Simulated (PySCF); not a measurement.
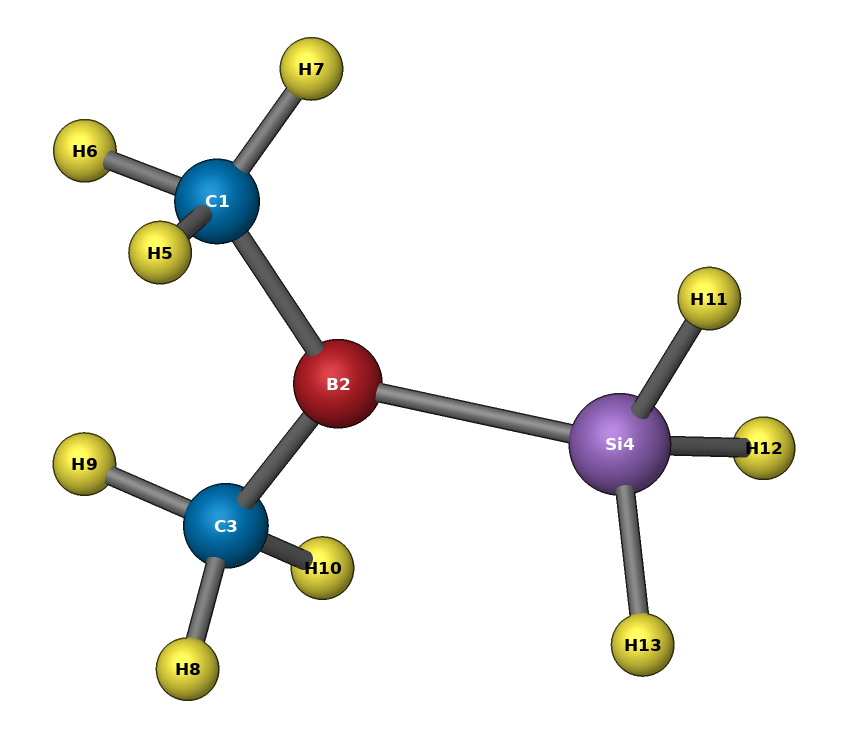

The questions are on isotropic NMR shieldings of the H atoms. The computed structure is the end point of a GFN2-xTB optimisation. No frequency run is at hand to confirm it as a minimum. Properties computed with GIAO PBE0/pcSseg-1 NMR shielding, non-relativistic, gas phase (PySCF 2.14.0).

Give the isotropic NMR shieldings of the H atoms atom by atom.

```json
{"atom": "H5", "σ (ppm)": "30.62"}
{"atom": "H6", "σ (ppm)": "30.00"}
{"atom": "H7", "σ (ppm)": "29.67"}
{"atom": "H8", "σ (ppm)": "30.64"}
{"atom": "H9", "σ (ppm)": "30.04"}
{"atom": "H10", "σ (ppm)": "29.88"}
{"atom": "H11", "σ (ppm)": "28.39"}
{"atom": "H12", "σ (ppm)": "28.17"}
{"atom": "H13", "σ (ppm)": "28.14"}
```

The geometry is semi-empirical. Around B, Si such bond lengths and angles can be off by a tenth of an ångström or more and by several degrees, and values that hang on the shape move with them.

Time and hardware: the PBE0/pcSseg-1 NMR shielding run behind this (13 atoms in its input) took 19 s on one thread of Arm Neoverse V1, with a peak memory of 0.56 GiB. The host was shared with other jobs.
